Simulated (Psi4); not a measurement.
# SiNH4O (SMILES N[SiH]O): UHF/6-311+G(d,p)

Aim: the vertical doublet–quartet gap of SiNH4O at UHF/6-311+G**, from 2 runs. 

The results are computed with Psi4 1.11.

## 1. Starting point

SiNH4O: 7 atoms, total charge 0, spin state doublet. As SMILES, `N[SiH]O`. The coordinates come from a PBE0-D4/def2-TZVP relaxation. This is one conformer, not always the lowest.

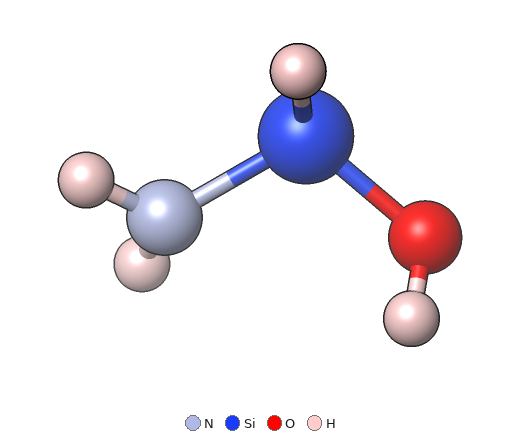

The structure, seen from a chosen angle (nitrogen light blue, silicon blue, oxygen red, hydrogen pink).

## 2. Energy and forces at UHF/6-311+G(d,p)

h4nosi.in

```
memory 2.2 GB

molecule mol {
  0 2
  N
  Si 1 1.722728
  O 2 1.649459 1 109.41018
  H 1 1.008413 2 120.53013 3 -64.39333
  H 1 1.008827 4 110.77865 2 145.09283
  H 2 1.500098 3 112.71261 1 115.50188
  H 3 0.961323 2 115.83471 6 79.12854
  units angstrom
  symmetry c1
  no_reorient
  no_com
}

set reference uhf
set puream true
set e_convergence 1e-09
set d_convergence 1e-08
set scf_type pk
set maxiter 100

result, w = gradient('hf/6-311+G**', return_wfn=True)
```

The run is started by

```bash
$ psi4 -n 1 h4nosi.in h4nosi.out
```

h4nosi.out:

```text
[...]
  Running in c1 symmetry.
[...]
  Nuclear repulsion =  111.033663723902194
[...]
  Multiplicity = 2
[...]
  Nalpha       = 17
  Nbeta        = 16
[...]
    Number of basis functions: 98
[...]
   @UHF iter   1:  -420.47725747611446   -7.15332e-01   6.54709e-03 DIIS/ADIIS
[...]
   @UHF iter  14:  -420.65121987219709   -4.54747e-12   7.00384e-09 DIIS
[...]
   @S^2 Observed:                7.538267972E-01
[...]
    Orbital Energies [Eh]
    ---------------------
    Alpha Occupied:
       1A    -68.810156     2A    -20.555143     3A    -15.549869
       4A     -6.152996     5A     -4.265126     6A     -4.257686
       7A     -4.256573     8A     -1.343522     9A     -1.152001
      10A     -0.753543    11A     -0.675471    12A     -0.660722
      13A     -0.558544    14A     -0.544983    15A     -0.496485
      16A     -0.455699    17A     -0.315204
    Alpha Virtual:
      18A      0.058077    19A      0.067289    20A      0.077531
      21A      0.084155    22A      0.155134    23A      0.162293
      24A      0.184122    25A      0.197037    26A      0.213744
[...]
  @UHF Final Energy:  -420.65121987219709
   => Energetics <=
    Nuclear Repulsion Energy =            111.0336637239021940
    One-Electron Energy =                -802.2596347029573280
    Two-Electron Energy =                 270.5747511068580025
    Total Energy =                       -420.6512198721970890
  UHF NO Occupations:
  HONO-2 :   15  A 1.9995948
  HONO-1 :   16  A 1.9986946
  HONO-0 :   17  A 1.0000000
  LUNO+0 :   18  A 0.0013054
  LUNO+1 :   19  A 0.0004052
[...]
 Multipole Moments:
 ------------------------------------------------------------------------------------
     Multipole            Electronic (a.u.)      Nuclear  (a.u.)        Total (a.u.)
 ------------------------------------------------------------------------------------
 L = 1.  Multiply by 2.5417464519 to convert [e a0] to [Debye]
 Dipole X            :          1.1467100           -1.2071784           -0.0604684
 Dipole Y            :         -0.3859345            0.6099995            0.2240650
 Dipole Z            :          1.7340351           -2.5995815           -0.8655463
 Magnitude           :                                                    0.8961206
[...]
  -Total Gradient:
     Atom            X                  Y                   Z
    ------   -----------------  -----------------  -----------------
       1       -0.006191347821    -0.004141328579     0.008054616812
       2        0.005458411507    -0.002680411411    -0.002417726945
       3        0.012665124184     0.010358824294     0.015595195776
       4        0.008524180369    -0.004190391339    -0.003988874813
       5       -0.004040423138     0.009056831581    -0.003976098788
       6       -0.004944500343     0.002929109868    -0.000041811568
       7       -0.011471444757    -0.011332634413    -0.013225300472
[...]
```

Wall time 4.8 s (1 thread of Intel Xeon 6975P-C (Granite Rapids), shared host); peak memory 0.36 GiB.

## 3. The quartet, same level

calc.py

```python
import psi4

psi4.set_memory('2200 MB')
psi4.set_num_threads(1)
psi4.set_output_file('run.log', False)

mol = psi4.geometry("""
0 4
N     -0.694900     0.548300    -0.575200
Si     0.293100     0.159000     0.781300
O      1.622900    -0.672400     0.270300
H     -0.355900     1.168100    -1.294800
H     -1.685800     0.673200    -0.432900
H     -0.599100    -0.661900     1.664700
H      1.480900    -1.282400    -0.459000
symmetry c1
no_reorient
no_com
""")

psi4.set_options({
    'basis': '6-311+G**',
    'reference': 'uhf',
    'puream': True,
    'e_convergence': 1e-09,
    'd_convergence': 1e-08,
    'scf_type': 'pk',
    'maxiter': 100,
})

e_tot, wfn = psi4.gradient('scf', molecule=mol, return_wfn=True)
psi4.oeprop(wfn, 'WIBERG_LOWDIN_INDICES', 'MULLIKEN_CHARGES', 'QUADRUPOLE')
print('gradient / Eh bohr^-1')
print(e_tot.np.round(6))
print(f'energy = {wfn.energy():.10f} Eh')
for k, v in sorted(psi4.core.scalar_variables().items()):
    print(f'{k:45s} {v:18.10f}')
```

The run is started by

```bash
$ python calc.py
```

run.log:

```text
[...]
  Running in c1 symmetry.
[...]
  Nuclear repulsion =  111.033668793337768
[...]
  Multiplicity = 4
[...]
  Nalpha       = 18
  Nbeta        = 15
[...]
    Number of basis functions: 98
[...]
   @UHF iter   1:  -420.14735351482432   -3.85428e-01   6.26790e-03 ADIIS/DIIS
[...]
   @UHF iter  33:  -420.37512637422287   -6.36646e-12   7.45612e-09 DIIS
[...]
   @S^2 Observed:                3.819892253E+00
[...]
  @UHF Final Energy:  -420.37512637422287
   => Energetics <=
    Nuclear Repulsion Energy =            111.0336687933377675
    One-Electron Energy =                -799.1908970054116708
    Two-Electron Energy =                 267.7821018378510871
    Total Energy =                       -420.3751263742228730
  UHF NO Occupations:
  HONO-2 :   16  A 1.0000000
  HONO-1 :   17  A 1.0000000
  HONO-0 :   18  A 1.0000000
  LUNO+0 :   19  A 0.0289019
  LUNO+1 :   20  A 0.0028161
[...]
  -Total Gradient:
     Atom            X                  Y                   Z
    ------   -----------------  -----------------  -----------------
       1        0.015531342114    -0.011842038730     0.019691172065
       2        0.014914899403    -0.021423379430    -0.038338791944
       3       -0.017575569340     0.010649579867    -0.017594696375
       4       -0.000608618642     0.005713607846     0.002135738762
       5        0.001220182170     0.001978235732     0.000753650255
       6       -0.008801654957     0.000635359120     0.003924143747
       7       -0.004680580748     0.014288635593     0.029428783487
[...]
 Multipole Moments:
 ------------------------------------------------------------------------------------
     Multipole            Electronic (a.u.)      Nuclear  (a.u.)        Total (a.u.)
 ------------------------------------------------------------------------------------
 L = 1.  Multiply by 2.5417464519 to convert [e a0] to [Debye]
 Dipole X            :        -22.0270869           20.9049063           -1.1221806
 Dipole Y            :          0.1516112            1.0996316            1.2512428
 Dipole Z            :        -15.6223598           16.1613158            0.5389559
 Magnitude           :                                                    1.7650414
 L = 2.  Multiply by 1.3450342976 to convert [e a0^2] to [Debye ang]
 Quadrupole XX       :       -135.0102522          111.3240749          -23.6861773
 Quadrupole XY       :         47.0785770          -49.2725811           -2.1940041
[...]
  Mulliken Charges: (a.u.)
   Center  Symbol    Alpha    Beta     Spin     Total
       1     N     3.62402  3.45569  0.16833 -0.07972
       2    SI     8.48935  6.29974  2.18961 -0.78909
       3     O     3.89481  3.75382  0.14099  0.35137
       4     H     0.33082  0.35868 -0.02786  0.31051
       5     H     0.37894  0.36627  0.01267  0.25479
       6     H     0.60091  0.45641  0.14449 -0.05732
       7     H     0.68115  0.30939  0.37177  0.00946
   Total alpha = 18.00000, Total beta = 15.00000, Total charge =  0.00000
  Wiberg Bond Indices using Orthogonal Lowdin Orbitals:
[...]
```

Standard output:

```text
gradient / Eh bohr^-1
[[ 0.015531 -0.011842  0.019691]
 [ 0.014915 -0.021423 -0.038339]
 [-0.017576  0.01065  -0.017595]
 [-0.000609  0.005714  0.002136]
 [ 0.00122   0.001978  0.000754]
 [-0.008802  0.000635  0.003924]
 [-0.004681  0.014289  0.029429]]
energy = -420.3751263742 Eh
CURRENT ENERGY                                   -420.3751263742
CURRENT REFERENCE ENERGY                         -420.3751263742
DD SOLVATION ENERGY                                 0.0000000000
HF KINETIC ENERGY                                 420.6150012774
HF POTENTIAL ENERGY                              -840.9901276516
HF TOTAL ENERGY                                  -420.3751263742
HF VIRIAL RATIO                                     1.9994297044
NUCLEAR REPULSION ENERGY                          111.0336687933
ONE-ELECTRON ENERGY                              -799.1908970054
PCM POLARIZATION ENERGY                             0.0000000000
PE ENERGY                                           0.0000000000
SCF ITERATION ENERGY                             -420.3751263742
SCF ITERATIONS                                     33.0000000000
SCF TOTAL ENERGY                                 -420.3751263742
TWO-ELECTRON ENERGY                               267.7821018379
```

Run time: 6.3 s. Hardware: 1 thread of Intel Xeon 6975P-C (Granite Rapids), shared host; peak memory 0.36 GiB.

## 4. Summary of results

At UHF/6-311+G**:

| quantity | value |
| --- | --- |
| doublet: total energy | -420.65122 Eh |
| doublet: dipole moment | 2.28 D |
| doublet: HOMO energy (highest over α and β) | -8.58 eV |
| doublet: LUMO energy (lowest over α and β) | 1.24 eV |
| doublet: ⟨S²⟩ | 0.754 |
| doublet: largest force on an atom | 1.162 eV/Å |
| quartet: total energy | -420.37513 Eh |
| quartet: dipole moment | 4.49 D |
| quartet: HOMO energy (highest over α and β) | -3.37 eV |
| quartet: ⟨S²⟩ | 3.820 |
| quartet: largest force on an atom | 2.385 eV/Å |
| vertical energy of the quartet above the doublet | 7.513 eV |

In words: At this shape the quartet lies 7.51 eV (725 kJ/mol) above the doublet. The largest force (doublet) is 1.16 eV/Å: the shape isn't a stationary point for this species at this level.
